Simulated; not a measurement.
# Calculations on Li16Cu

**1. Relaxation**

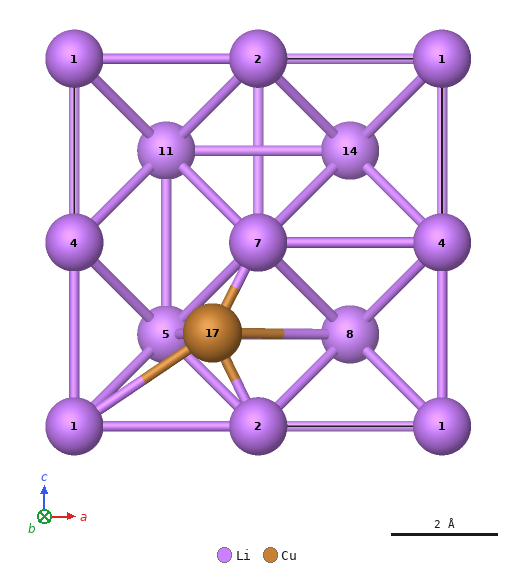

A defect cell of composition Li₁₆Cu, before the relaxation. Style: ball-and-stick. Shown: the cell of the calculation, along the b axis.

It is an interstitial Cu in bcc Li. The run was meant to prepare an end point of a later path (interstitial hop) calculation, from a guessed geometry; whether the relaxed structure still is that end point isn't judged here.

All numbers below come from DFT PBE-D3(BJ), scalar-relativistic, plane waves, PAW.

The input:
```yaml
crystal:
  lattice:
    - [6.98, 0.0, 0.0]
    - [0.0, 6.98, 0.0]
    - [0.0, 0.0, 6.98]
  atoms:
    - { symbol: Li, position: [0.0, 0.0, 0.0] }
    - { symbol: Li, position: [0.5, 0.0, 0.0] }
    - { symbol: Li, position: [0.0, 0.5, 0.0] }
    - { symbol: Li, position: [0.0, 0.0, 0.5] }
    - { symbol: Li, position: [0.25, 0.25, 0.25] }
    - { symbol: Li, position: [0.5, 0.5, 0.0] }
    - { symbol: Li, position: [0.5, 0.0, 0.5] }
    - { symbol: Li, position: [0.75, 0.25, 0.25] }
    - { symbol: Li, position: [0.0, 0.5, 0.5] }
    - { symbol: Li, position: [0.25, 0.75, 0.25] }
    - { symbol: Li, position: [0.25, 0.25, 0.75] }
    - { symbol: Li, position: [0.5, 0.5, 0.5] }
    - { symbol: Li, position: [0.75, 0.75, 0.25] }
    - { symbol: Li, position: [0.75, 0.25, 0.75] }
    - { symbol: Li, position: [0.25, 0.75, 0.75] }
    - { symbol: Li, position: [0.75, 0.75, 0.75] }
    - { symbol: Cu, position: [0.3757875, -0.0035684, 0.2539287] }
basis:
  ecutwfc: 420.0
kpoints:
  mp_grid: { grid: [3, 3, 3] }
hamiltonian:
  xc: pbe
  dispersion: d3bj
scf:
  occupations: { method: gaussian, width: 0.1 }
  lower_state_search: "off"
relax:
  f_tol: 0.03
  max_steps: 60
  adjacent_minimum: "off"
```

Run as
```bash
dft run input.yaml --threads 2 --pin off --max-ram 5120MiB --backend cpu --events-out ev --progress --plain --runs-dir out
```

### What does the optimiser find from here?

The energy falls by 1.850 eV per cell of the calculation in 10 accepted moves (11 points after the start). The largest force component goes from 2.3 to 0.024 eV/Å. 1 step only repeated the SCF at the same geometry. The forces were under the threshold at step 4 (counted from 0), but the run went on from there. The atom that moves furthest is Li7 (0.90 Å along [3 0 2]). Largest moves by element: Li 0.90 Å, Cu 0.85 Å. The lattice vectors keep their values. Near-neighbour distances that change, for instance: Li7–Li10 3.022 → 4.560 Å, Li12–Cu17 3.963 → 2.863 Å, Li2–Cu17 1.973 → 2.594 Å, Li5–Cu17 1.976 → 2.574 Å. Bond angles that change, for instance: Li7–Cu17–Li10 103.2° → 151.1°, Li11–Li7–Li13 180.0° → 140.9°, Li4–Li10–Li6 180.0° → 145.2°. The run took 85 s on 2 threads of AMD EPYC 7B13 (Zen 3), on a shared host, peak memory 0.72 GiB.

Step by step:

```
step  E − E(0), meV/atom  largest force component, eV/Å                         note
   0                0.00                         2.3127                             
   1              -48.20                         1.6059                             
   2              -93.33                         0.4700                             
   3             -102.77                         0.0443                             
   4             -103.66                         0.0173                             
   5             -103.82                         0.0403                             
   6             -104.84                         0.1576                             
   7             -105.84                         0.1756                             
   8             -107.43                         0.0943                             
   9             -107.89                         0.0874                             
  10             -108.85                         0.0236                             
  11             -108.85                         0.0236  same geometry, SCF repeated
```

The structure at the end:

```
Li Cu
1.0
     6.98000    0.00000    0.00000
     0.00000    6.98000    0.00000
     0.00000    0.00000    6.98000
Li Cu
16 1
Direct
  0.02565 0.02305 0.99559
  0.46696 0.98863 0.99203
  0.03014 0.45200 0.96544
  0.01375 0.01865 0.47341
  0.27959 0.26188 0.25910
  0.46707 0.54580 0.99437
  0.60781 0.01163 0.56892
  0.71786 0.25080 0.23077
  0.96048 0.46995 0.50479
  0.15123 0.69146 0.22857
  0.28388 0.24916 0.69851
  0.50962 0.55653 0.48931
  0.73559 0.77372 0.23055
  0.72095 0.28651 0.79474
  0.23687 0.76129 0.69716
  0.79287 0.73908 0.78574
  0.37548 0.91629 0.34493
```

The end point in the same view:

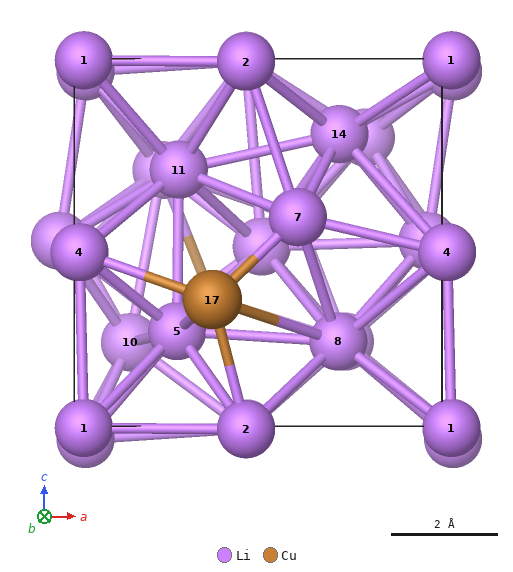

Limits of the set-up: the periodic images lie only 7.0 Å apart, so the values are limited by the cell's size.

**2. Relaxation**

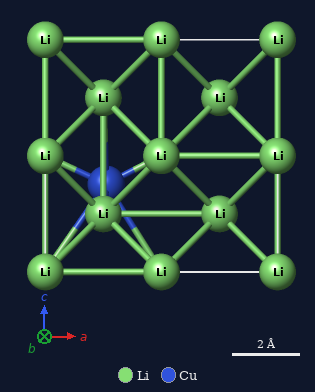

A defect cell of composition Li₁₆Cu, before the relaxation. A ball-and-stick model of the cell of the calculation (origin shifted), seen along the b axis.

It is an interstitial Cu in bcc Li. The run was meant to prepare an end point of a later path (interstitial hop) calculation, from a guessed geometry; whether the relaxed structure still is that end point isn't judged here.

Method: DFT PBE-D3(BJ), scalar-relativistic, plane waves, PAW.

The input:
```yaml
crystal:
  lattice:
    - [6.98, 0.0, 0.0]
    - [0.0, 6.98, 0.0]
    - [0.0, 0.0, 6.98]
  atoms:
    - { symbol: Li, position: [0.0, 0.0, 0.0] }
    - { symbol: Li, position: [0.5, 0.0, 0.0] }
    - { symbol: Li, position: [0.0, 0.5, 0.0] }
    - { symbol: Li, position: [0.0, 0.0, 0.5] }
    - { symbol: Li, position: [0.25, 0.25, 0.25] }
    - { symbol: Li, position: [0.5, 0.5, 0.0] }
    - { symbol: Li, position: [0.5, 0.0, 0.5] }
    - { symbol: Li, position: [0.75, 0.25, 0.25] }
    - { symbol: Li, position: [0.0, 0.5, 0.5] }
    - { symbol: Li, position: [0.25, 0.75, 0.25] }
    - { symbol: Li, position: [0.25, 0.25, 0.75] }
    - { symbol: Li, position: [0.5, 0.5, 0.5] }
    - { symbol: Li, position: [0.75, 0.75, 0.25] }
    - { symbol: Li, position: [0.75, 0.25, 0.75] }
    - { symbol: Li, position: [0.25, 0.75, 0.75] }
    - { symbol: Li, position: [0.75, 0.75, 0.75] }
    - { symbol: Cu, position: [0.26218493, 0.00022023, 0.37766775] }
basis:
  ecutwfc: 420.0
kpoints:
  mp_grid: { grid: [3, 3, 3] }
hamiltonian:
  xc: pbe
  dispersion: d3bj
scf:
  occupations: { method: gaussian, width: 0.1 }
  lower_state_search: "off"
relax:
  f_tol: 0.03
  max_steps: 60
  adjacent_minimum: "off"
```

Launched with:
```bash
dft run input.yaml --threads 2 --pin off --max-ram 5120MiB --backend cpu --events-out ev --progress --plain --runs-dir out
```

Question: Where does the relaxation end?

Answer: Li7 moves most: 1.20 Å along [2 1 2]. Largest moves by element: Li 1.20 Å, Cu 0.82 Å. The cell stays as it was. Near-neighbour distances that change, for instance: Li5–Li7 3.022 → 4.383 Å, Li7–Li10 3.022 → 4.221 Å, Li13–Cu17 3.929 → 2.957 Å, Li12–Cu17 3.957 → 3.041 Å. Among the angles between lasting bonds that change: Li8–Li7–Cu17 104.4° → 64.6°, Li3–Li16–Li7 180.0° → 142.1°, Li14–Li7–Li16 70.5° → 101.4°. After 13 accepted moves (15 points after the start) the energy has fallen by 1.891 eV per cell of the calculation. Largest force component: 2.8 eV/Å at the start, 0.026 eV/Å at the end. The line search rejected the trial step at point 13 of the run, counted from 0. 1 step only repeated the SCF at the same geometry. The forces were under the threshold at step 10 (counted from 0), but the run went on from there. Cost: 98 s on 2 threads of AMD EPYC 7B13 (Zen 3), with other jobs on the host, peak memory 0.69 GiB.

Step by step:

```csv
step,"E − E(0), meV/atom","largest force component, eV/Å",note
0,0.00,2.7737,
1,-48.43,1.9710,
2,-92.87,0.6870,
3,-104.74,0.0355,
4,-104.74,0.0355,"same geometry, SCF repeated"
5,-105.71,0.0506,
6,-107.13,0.0647,
7,-107.36,0.0739,
8,-108.21,0.0707,
9,-108.42,0.0388,
10,-108.73,0.0146,
11,-108.98,0.0256,
12,-110.04,0.0464,
13,-109.38,0.0835,rejected
14,-110.80,0.0215,
15,-111.24,0.0257,
```

The structure at the end:

```
Li Cu
1.0
     6.98000    0.00000    0.00000
     0.00000    6.98000    0.00000
     0.00000    0.00000    6.98000
Li Cu
16 1
Cartesian
  6.9468 6.7569 0.0141
  3.2141 6.9319 0.0442
  6.9684 3.8733 0.0615
  0.0038 6.9472 3.2636
  1.3751 1.9128 1.4068
  3.3208 3.4220 6.7913
  4.2653 0.3786 4.3230
  5.0031 1.6152 1.6121
  6.7377 3.4051 3.3559
  1.7835 5.0195 1.8362
  1.5727 1.6245 5.0574
  3.4046 3.0502 3.4488
  4.7830 5.3363 1.8921
  5.6496 1.9885 5.6924
  1.8325 5.3264 4.8347
  5.1686 5.0142 5.1971
  2.6204 0.2190 2.6649
```

After the run, drawn alike:

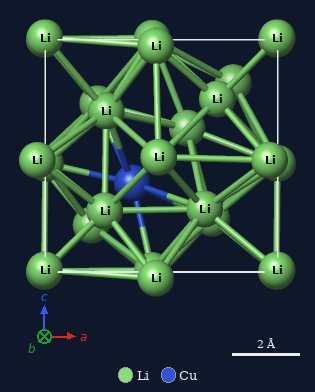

Limits of the set-up: the periodic images lie only 7.0 Å apart, so the values are limited by the cell's size.

**3. Path**

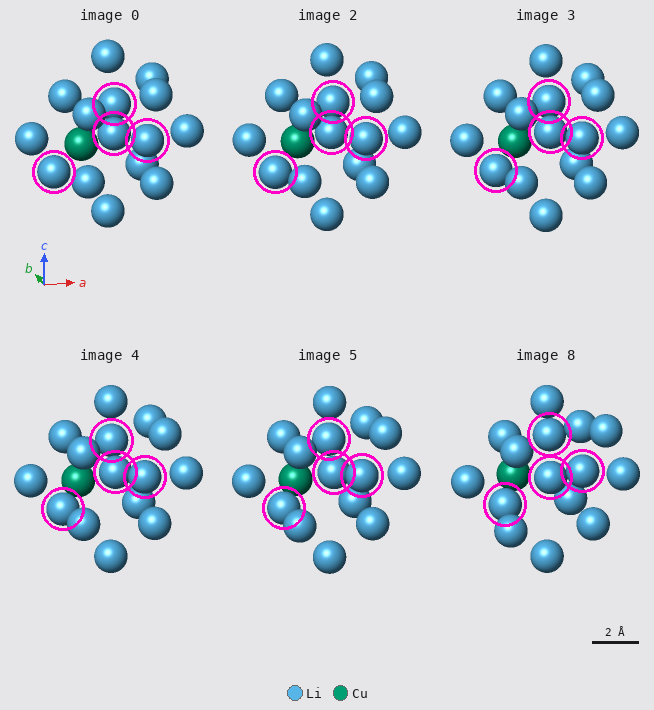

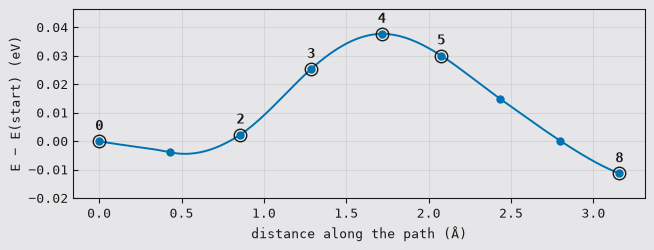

NEB run on Li with an interstitial Cu (17 atoms in the cell). Images are numbered from 0 (start) to 8 (end). Style: spheres-only. Shown: the atoms within 4.0 Å of the middle of the path, slightly off an axis. The atoms that move most are ringed.

Computed with an electronic-structure code, DFT PBE-D3(BJ), scalar-relativistic, plane waves, PAW. Run with plane-wave cutoff 420 eV; k-point mesh 3 × 3 × 3; Gaussian smearing 0.1 eV; 7 movable images; climbing image; force threshold 0.03 eV/Å; iteration limit 44; starting path by image-dependent pair potential.

**What happens along the path, and what is the barrier?**

A Li atom travels furthest, 0.85 Å from end to end, roughly along [−1 −3 0], on a path that bends up to 0.16 Å away from the straight line. It doesn't move alone: Li (0.44 Å), Li (0.81 Å), Li (0.71 Å), Li (0.46 Å) move with it. Relative to the start the highest point is image 4 at +0.038 eV and the end lies at −0.011 eV, but the profile dips to −0.004 eV at image 1 on the way, so there is an intermediate minimum on the way. The band converged in 9 iterations. The largest component of the band force went from 0.056 to 0.012 eV/Å. The climbing image converged on the top of the path. A check of its curvatures didn't confirm a first-order saddle.

Limits of the set-up: the periodic images lie only 7.0 Å apart, so the values are limited by the cell's size.

The run took 12 min on 2 threads of AMD EPYC 7B13 (Zen 3), on a shared host, peak memory 1.6 GiB.
